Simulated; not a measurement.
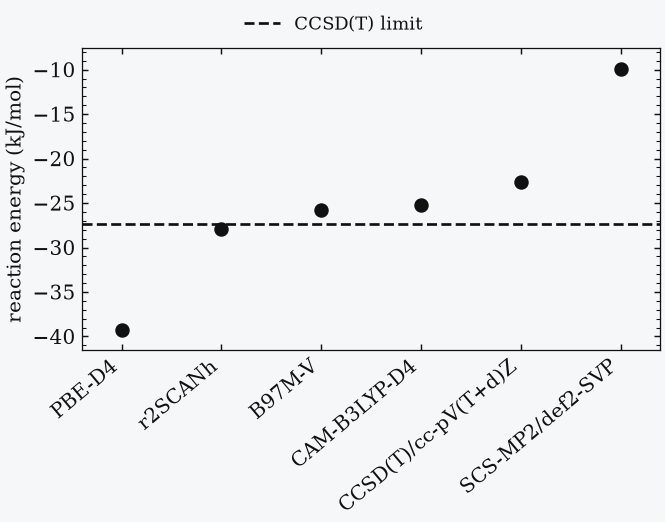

Electronic reaction energy of SiN₂H₆ (N[SiH2]N) + HO ([OH]) [doublet] → SiN₂H₅ ([NH][SiH2]N) [doublet] + H₂O (O) (SMILES in brackets) at several levels (functionals in def2-TZVPP unless a basis is named), isolated molecules at PBE0-D4 triple-zeta geometries, minima by their frequencies, no zero-point or thermal terms. The line is frozen-core CCSD(T) at the basis limit (scheme: direct). No dispersion term is added to r2SCANh. The distance of CCSD(T)/cc-pV(T+d)Z and SCS-MP2/def2-SVP to the limit includes basis error.

Which level comes closest to the line (CCSD(T) limit), and which misses most?

Closest r2SCANh (−27.9 kJ/mol), against −27.3 kJ/mol; farthest SCS-MP2/def2-SVP (−10.0 kJ/mol).

Give the values.

```csv
level,kJ/mol,less CCSD(T) limit
PBE-D4,−39.2,−11.9
r2SCANh,−27.9,−0.6
B97M-V,−25.8,1.5
CAM-B3LYP-D4,−25.2,2.1
CCSD(T)/cc-pV(T+d)Z,−22.6,4.7
SCS-MP2/def2-SVP,−10.0,17.4
CCSD(T) limit,−27.3,0.0
```
